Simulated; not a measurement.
# Y₂CF₂: vibrational heat capacity

A single layer of Y₂CF₂ with a hexagonal cell, 5.0 Å from its lowest to its highest nuclei; a = 3.534 Å in the plane. The phonons behind the curve were computed with PBEsol from force constants that density-functional perturbation theory gave on 6 × 6 × 1 wavevectors (a plane-wave cutoff of 420 eV and 12 × 12 × 1 k-points).

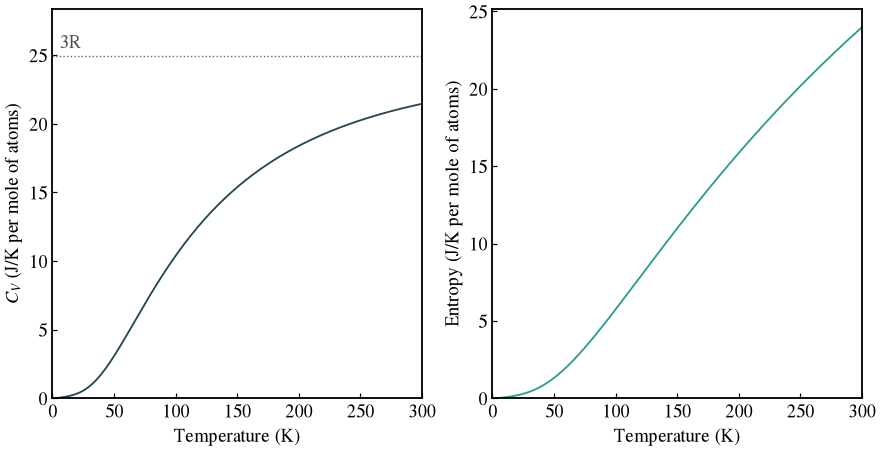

At 300 K the heat capacity is 21.5 J/K per mole of atoms, 86 % of the classical 3R = 24.9. Half of 3R is reached at 118 K. The highest phonon frequency is 611 cm⁻¹, which corresponds to 880 K: far below that temperature the stiffest modes are hardly excited. The vibrational entropy at 300 K is 24.0 J/K per mole of atoms. All of this is harmonic, at constant volume.

The run (DFPT phonons, PBEsol, Y2CF2, 5 atoms, k-mesh 12×12×1, cutoff 420 eV, q-mesh 6×6×1) took 30 min on 4 threads of Arm Neoverse V1, shared host.
